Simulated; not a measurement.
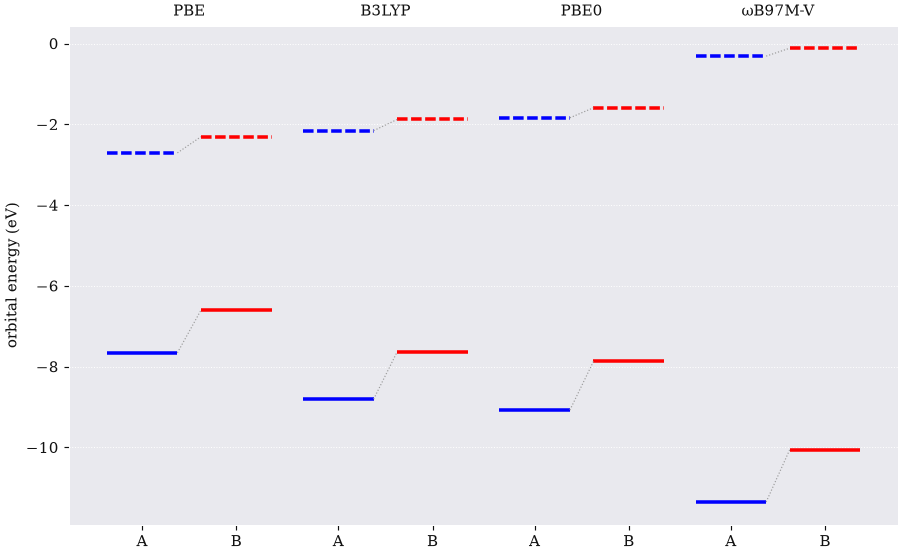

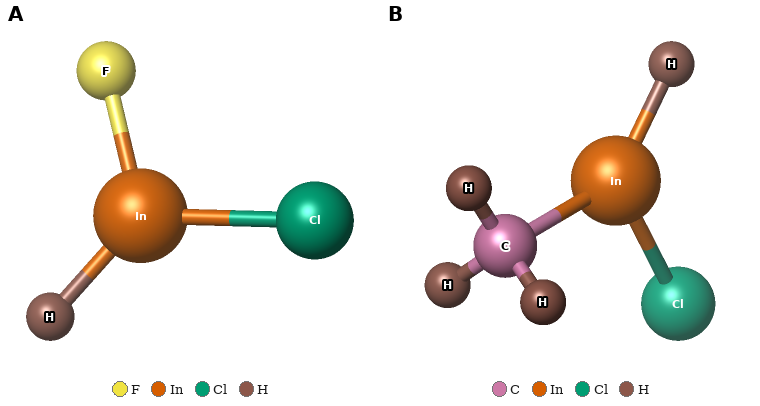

One change: A, InHClF (SMILES [F][InH][Cl]), becomes B, CH₄ClIn (SMILES [CH3][InH][Cl]). F on In is replaced by CH₃. HOMO (solid) and LUMO (dashed) computed in def2-TZVPP at PBE0-D4/def2-TZVP geometries, both minima by their frequencies, gas phase.

What does the change do to HOMO and LUMO?

PBE: the HOMO rises by 1.06 eV, the LUMO rises by 0.40 eV, and the separation goes from 4.95 to 4.30 eV. B3LYP: the HOMO rises by 1.17 eV, the LUMO rises by 0.28 eV, and the separation goes from 6.65 to 5.75 eV. PBE0: the HOMO rises by 1.20 eV, the LUMO rises by 0.25 eV, and the separation goes from 7.24 to 6.28 eV. ωB97M-V: the HOMO rises by 1.29 eV, the LUMO rises by 0.20 eV, and the separation goes from 11.04 to 9.94 eV.

Do the functionals agree on the effect?

They agree on the direction for both levels; the HOMO shift lies between 1.06 and 1.29 eV and the LUMO shift between 0.20 and 0.40 eV, while the separations themselves differ by up to 6.1 eV between functionals.

Caveats: core potentials past krypton; spin-orbit coupling is left out, and with In it can shift these values.
